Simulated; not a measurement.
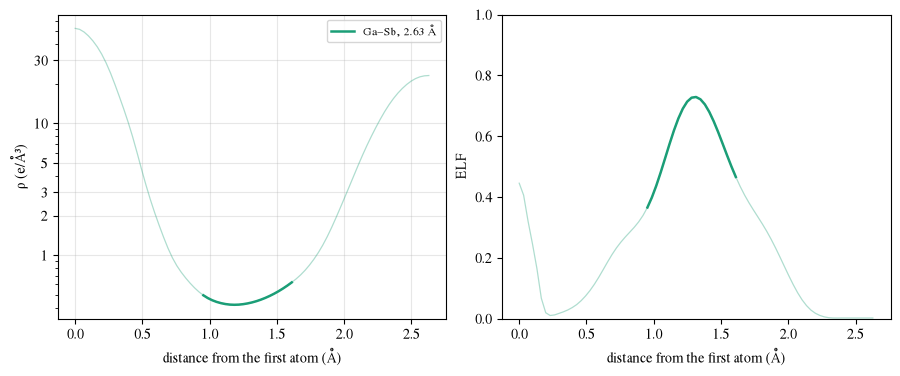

Figure 1: GaSb. Valence electron density and ELF along straight lines between neighbouring atoms. Thin, pale parts lie inside the atomic spheres.

Space group I-4m2; started from the zincblende prototype, which need not be the ambient phase; changed on purpose from its base cell (uniaxial z strain -3.0%).

Theory: DFT, r2SCAN with spin-orbit coupling, plane waves, PAW.

The density is the valence pseudo-density of a PAW calculation; it isn't the true density close to the nuclei.

What can be read from the curves?

Ga–Sb (2.63 Å): ρ is about 0.44 e/Å³ halfway; the ELF peaks at about 0.75 between the atoms.

The run behind this (2 atoms in its input) needed 21 s of wall time on one NVIDIA H100 GPU, with 2 threads of AMD EPYC 7R13 (Zen 3). The host was shared, so the time is rough. The program was a development build.
